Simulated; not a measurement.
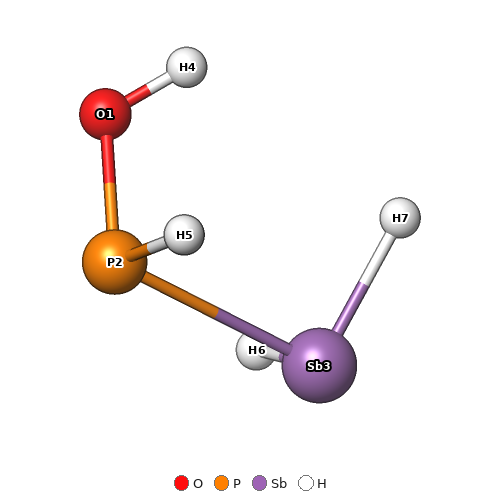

The system is H₄OPSb, SMILES O[PH][SbH2]; the picture shows the reference structure. First axis: umbrella angle at Sb3 (between each of its bonds and their common axis; 90 is planar). Second axis: change of the bonds Sb3–P2, Sb3–H6, Sb3–H7, all alike. Nothing is relaxed (all other coordinates rigid). Grid: 9 × 9 points. Points are written as (first, second). All energies are given in eV relative to the relaxed molecule at the same level. Energies and slopes of some neighbouring points disagree (a jump in structure or state, or too coarse a mesh). Level of theory: RKS BHLYP-D4/def2-TZVP.

Its coordinates:

```xyz
7

O    -1.5240   -0.3227   -0.6057
P    -0.3209    0.6405   -1.1463
Sb    1.3954    0.6578    0.7290
H    -1.2550   -1.1195   -0.1586
H     0.4536   -0.2814   -1.8917
H     0.2732    1.2987    1.8285
H     1.0390   -0.9414    1.1989
```

Range: umbrella angle at Sb3 (between each of its bonds and their common axis; 90 is planar) from 44.5 to 135.5°; change of the bonds Sb3–P2, Sb3–H6, Sb3–H7, all alike from −0.218 to 0.337 Å.

What landscape does the calculation give?

The lowest grid point is at (124.1°, −0.010 Å), 0.0033 eV from the relaxed molecule at the same level. Some other grid points that lie below all their computed neighbours, which need not make them true minima: (55.9°, −0.010 Å) (0.08 eV higher). The highest grid point, (90.0°, 0.337 Å), lies 3.66 eV above the lowest.

| second ↓, first → | 44.5 | 55.9 | 67.2 | 78.6 | 90.0 | 101.4 | 112.8 | 124.1 | 135.5 |
| --- | --- | --- | --- | --- | --- | --- | --- | --- | --- |
| 0.337 | 1.80 | 1.48 | 1.81 | 2.69 | 3.67 | 2.68 | 1.77 | 1.41 | 1.69 |
| 0.267 | 1.38 | 1.04 | 1.37 | 2.26 | 3.14 | 2.26 | 1.33 | 0.97 | 1.27 |
| 0.198 | 1.03 | 0.65 | 0.99 | 1.88 | 2.66 | 1.87 | 0.95 | 0.58 | 0.92 |
| 0.129 | 0.77 | 0.34 | 0.67 | 1.54 | 2.23 | 1.53 | 0.63 | 0.27 | 0.65 |
| 0.059 | 0.61 | 0.14 | 0.44 | 1.28 | 1.88 | 1.27 | 0.40 | 0.06 | 0.49 |
| −0.010 | 0.62 | 0.08 | 0.35 | 1.13 | 1.66 | 1.13 | 0.32 | 0.00 | 0.49 |
| −0.079 | 0.83 | 0.22 | 0.45 | 1.16 | 1.62 | 1.15 | 0.41 | 0.14 | 0.69 |
| −0.149 | 1.31 | 0.63 | 0.79 | 1.42 | 1.81 | 1.41 | 0.75 | 0.54 | 1.17 |
| −0.218 | 2.14 | 1.36 | 1.45 | 1.99 | 2.32 | 1.98 | 1.41 | 1.27 | 1.99 |

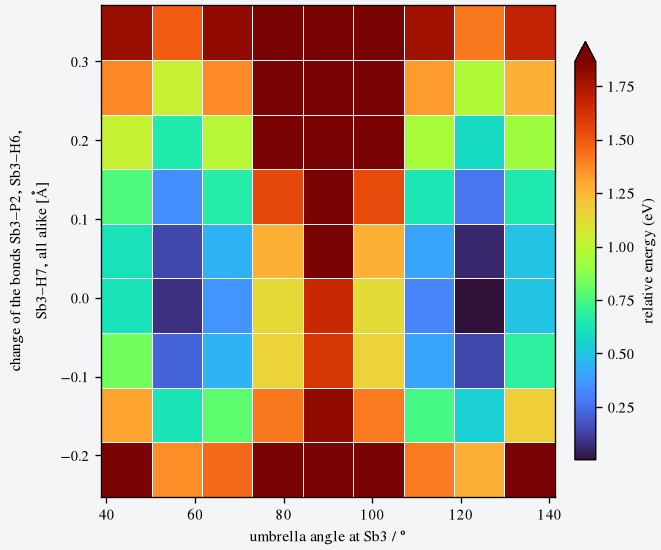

The picture shows one coloured cell a grid point, one colour for all values above the top of the scale.

The whole map (81 points run) took 10 min on 1 thread of Arm Neoverse V1, on a shared host.
